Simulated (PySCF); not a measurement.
# BPH₄: geometry relaxation

- system: BPH₄
- method: PBE0-D3(BJ)/def2-SVP geometry optimisation, gas phase (PySCF 2.14.0)

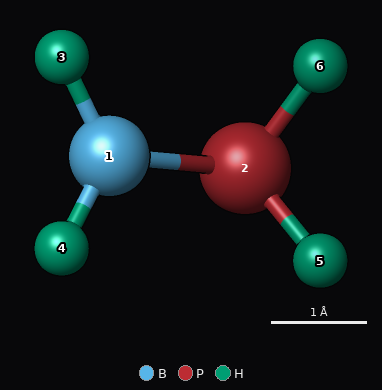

Figure 1. The input geometry (ball-and-stick view, seen at a tilt; atoms are numbered from 1 in the order of the input). Bond lengths as drawn: B–H 1.17 Å, B–P 1.84 Å and H–P 1.38 Å.

Input
```
{"job": {"xc": "PBE0", "basis": "def2-SVP", "d3": "d3bj", "grid": 1, "kind": "geom"}, "charge": 0, "multiplicity": 1}
B     -0.874032    -0.032196    -0.029554
P      0.898491     0.018407    -0.525065
H     -1.487299     0.961611     0.016517
H     -1.413602    -1.063620     0.075097
H      1.478911    -0.969865     0.240348
H      1.403775     1.089645     0.179508
```

The first line tells a small driver script what to run in PySCF; the rest is the geometry in Å.

Hardware: 1 CPU thread, shared host.

Launched with:
```bash
OMP_NUM_THREADS=1 python <driver script> task.json out
```

Output
```
step   0  E = -368.27468929  max force = 0.018050
step   1  E = -368.27804817  max force = 0.005247
step   2  E = -368.27817131  max force = 0.001216
step   3  E = -368.27818951  max force = 0.000458
step   4  E = -368.27819299  max force = 0.000211
optimisation converged
```

Trajectory as extended XYZ (Å, eV, eV/Å), 5 frames, from step=0 to step=4
```
6
Properties=species:S:1:pos:R:3:forces:R:3 step=0 energy=-10021.26473
B    -0.8740   -0.0322   -0.0295    0.4672   0.0169  -0.0899
P     0.8985    0.0184   -0.5251   -0.2310  -0.0356  -0.7916
H    -1.4873    0.9616    0.0165   -0.5150   0.8468   0.0487
H    -1.4136   -1.0636    0.0751   -0.4507  -0.8773   0.0989
H     1.4789   -0.9699    0.2404    0.3979  -0.8790   0.3927
H     1.4038    1.0897    0.1795    0.3316   0.9282   0.3411
6
Properties=species:S:1:pos:R:3:forces:R:3 step=1 energy=-10021.35613
B    -0.8845   -0.0318   -0.0336   -0.1122  -0.0041   0.0247
P     0.9107    0.0184   -0.5112    0.2011   0.0150   0.2698
H    -1.5200    0.9949    0.0092    0.0318  -0.0227  -0.0123
H    -1.4448   -1.0972    0.0705    0.0295   0.0254  -0.0133
H     1.5117   -1.0340    0.2455   -0.0813   0.1452  -0.1390
H     1.4330    1.1540    0.1808   -0.0689  -0.1588  -0.1299
6
Properties=species:S:1:pos:R:3:forces:R:3 step=2 energy=-10021.35948
B    -0.8887   -0.0313   -0.0304   -0.0261  -0.0014   0.0026
P     0.9094    0.0181   -0.4985    0.0055   0.0024   0.0625
H    -1.5206    0.9969    0.0054    0.0131  -0.0141  -0.0055
H    -1.4464   -1.0976    0.0672    0.0110   0.0153  -0.0061
H     1.5145   -1.0315    0.2408   -0.0028   0.0109  -0.0271
H     1.4375    1.1496    0.1762   -0.0007  -0.0131  -0.0266
6
Properties=species:S:1:pos:R:3:forces:R:3 step=3 energy=-10021.35998
B    -0.8919   -0.0306   -0.0275    0.0008  -0.0003  -0.0031
P     0.9060    0.0174   -0.4893   -0.0235  -0.0006   0.0020
H    -1.5217    0.9981    0.0028    0.0019  -0.0011  -0.0007
H    -1.4494   -1.0966    0.0650    0.0007   0.0017  -0.0007
H     1.5187   -1.0336    0.2372    0.0100  -0.0137   0.0017
H     1.4436    1.1494    0.1723    0.0102   0.0141   0.0008
6
Properties=species:S:1:pos:R:3:forces:R:3 step=4 energy=-10021.36007
B    -0.8937   -0.0297   -0.0248    0.0035  -0.0002  -0.0022
P     0.9030    0.0164   -0.4858   -0.0109  -0.0004  -0.0054
H    -1.5221    0.9997    0.0035   -0.0004   0.0017   0.0010
H    -1.4518   -1.0953    0.0661   -0.0014  -0.0011   0.0012
H     1.5214   -1.0365    0.2334    0.0042  -0.0065   0.0030
H     1.4483    1.1493    0.1681    0.0049   0.0065   0.0024
```

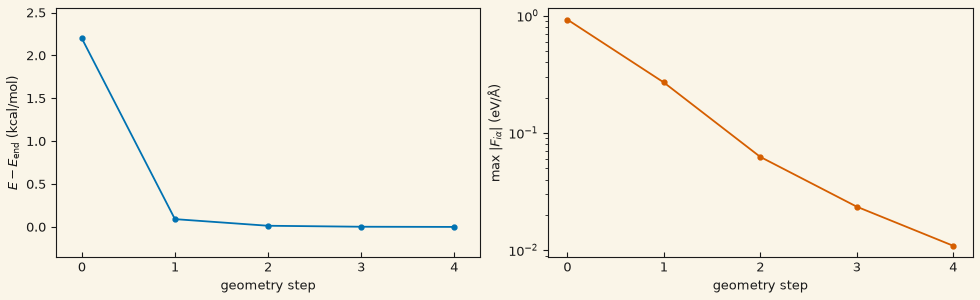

Figure 2. Progress of the relaxation, step by step (steps are counted from 0).

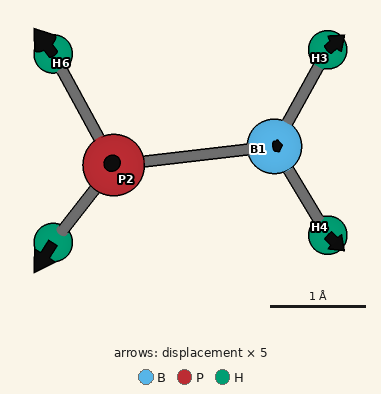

Figure 3. The starting structure with the displacements as black arrows, magnified 5 times (ball-and-stick view, seen at an oblique angle). The two geometries are laid on each other by the best rigid fit. The atom that moves furthest after the best rigid fit is H5 (0.078 Å). By element the largest moves are H 0.078 Å, P 0.037 Å, B 0.020 Å. Distances before and after: P2–H5 1.378 → 1.417 Å, B1–H3 1.169 → 1.206 Å, B1–P2 1.841 → 1.856 Å. Among the angles that change: H5–P2–H6 96.8° → 101.1°, B1–P2–H5 103.7° → 106.1°. After 4 geometry steps the energy has fallen by 2.20 kcal/mol. Largest force component: 0.93 eV/Å at the start, 0.011 eV/Å at the end. (Atoms are counted from 1 in the order of the input.)

Key numbers

| quantity | value |
| --- | --- |
| outcome | converged |
| total energy | −368.278193 hartree |
| dipole moment | 0.94 D |
| point group | Cs |
| wall time | 3.4 s |
| peak memory | 0.28 GiB |

Hardware used: one thread of AMD EPYC 7R43. The machine was shared with other jobs.
